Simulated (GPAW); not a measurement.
# Band structures of BP and BAs

BP and BAs in single layers of one structure, both computed with PBE in GPAW. They differ in one element alone, P and As, which stand in one column of the periodic table. Each panel has its zero at its own valence-band top.

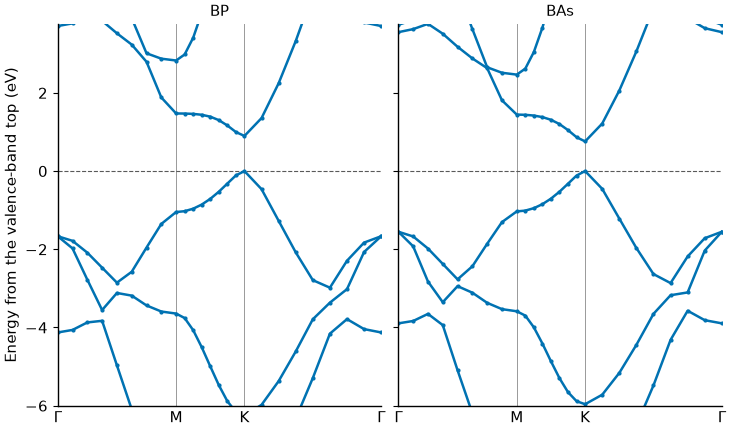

| compound | a (Å) | gap on the path (eV) | kind | valence top | conduction bottom |
| --- | --- | --- | --- | --- | --- |
| BP | 3.22 | 0.90 | direct | K | K |
| BAs | 3.39 | 0.76 | direct | K | K |

From BP to BAs the gap falls, from 0.90 to 0.76 eV. Both gaps are direct on this path. Spin–orbit coupling is left out, which matters most for the heaviest of them.

Measured cost of this study's runs, whether or not they are used above (GPAW, PBE, 2 atoms, cutoff 600 eV), on shared hosts:

| run | formula | k-mesh | hardware | wall time |
| --- | --- | --- | --- | --- |
| SCF | BP | 12×12×1 | 8 MPI ranks of AMD EPYC 7R43 (Zen 3) | 8.7 s |
| bands | BP | – | 8 MPI ranks of AMD EPYC 7R43 (Zen 3) | 7.2 s |
| SCF | BAs | 12×12×1 | 8 MPI ranks of Intel Xeon 6975P-C (Granite Rapids) | 5.6 s |
| bands | BAs | – | 8 MPI ranks of Intel Xeon 6975P-C (Granite Rapids) | 4.8 s |

Each time is that of one step. Some steps read the files of earlier runs, which need not all be listed here.
